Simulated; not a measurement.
# The crystal structure of HfSi

HfSi in the cubic space group F4̄3m, a = 5.986 Å. This is the relaxed structure, by PBEsol.

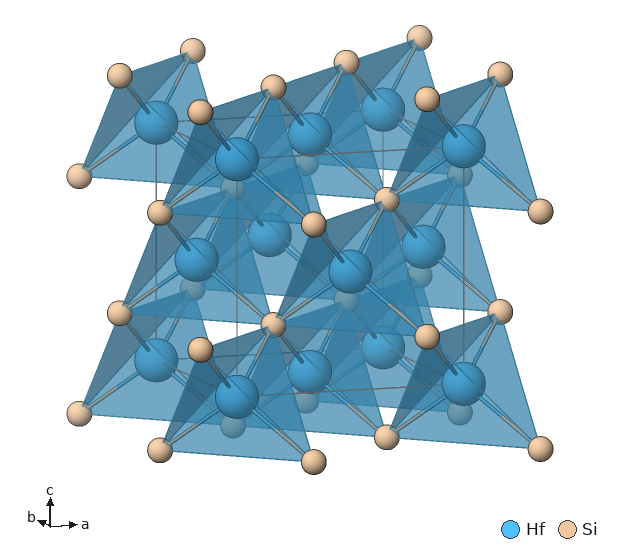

The Hf atoms sit inside the shaded polyhedra. The frame is the conventional cell. Atoms beyond the cell are drawn where they complete the neighbours of those inside.

Around each Hf lie four Si, at the corners of a regular tetrahedron, 2.59 Å away. The HfSi₄ tetrahedra share corners with one another. Each Si is bound to four Hf. Taken together, the bonds run through the whole crystal in three dimensions.

The conventional cell holds 4 formula units in 214.5 Å³, which makes a density of 6.40 g/cm³. This arrangement was built for the calculation; it isn't taken from a measured crystal.

The run (cell relaxation, PBEsol, HfSi, 2 atoms, k-mesh 12×12×12, cutoff 420 eV) took 26 s on 2 threads of Arm Neoverse N1, shared host.
